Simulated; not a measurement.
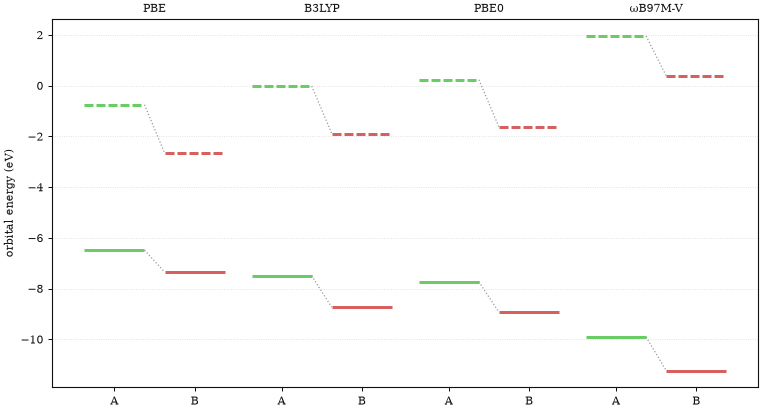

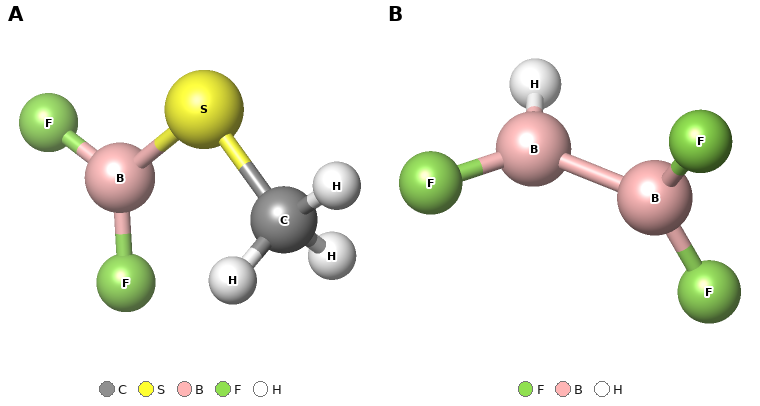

One change: A, CH₃BF₂S (SMILES CSB(F)F), becomes B, B₂HF₃ (SMILES FBB(F)F). CH₃S (bound through S) on B is replaced by BHF (bound through B). HOMO (solid) and LUMO (dashed) computed in def2-TZVPP at PBE0-D4/def2-TZVP geometries, both minima by their frequencies, gas phase. Empty levels above zero depend strongly on the basis.

Question: What does the change do to HOMO and LUMO?

Answer: PBE: the HOMO falls by 0.86 eV, the LUMO falls by 1.90 eV, and the separation goes from 5.73 to 4.69 eV. B3LYP: the HOMO falls by 1.25 eV, the LUMO falls by 1.87 eV, and the separation goes from 7.48 to 6.85 eV. PBE0: the HOMO falls by 1.20 eV, the LUMO falls by 1.87 eV, and the separation goes from 7.96 to 7.29 eV. ωB97M-V: the HOMO falls by 1.32 eV, the LUMO falls by 1.57 eV, and the separation goes from 11.87 to 11.62 eV.

Question: Do the functionals agree on the effect?

Answer: They agree on the direction for both levels; the HOMO shift lies between −1.32 and −0.86 eV and the LUMO shift between −1.90 and −1.57 eV, while the separations themselves differ by up to 6.9 eV between functionals.

Note: one conformer of each flexible molecule.
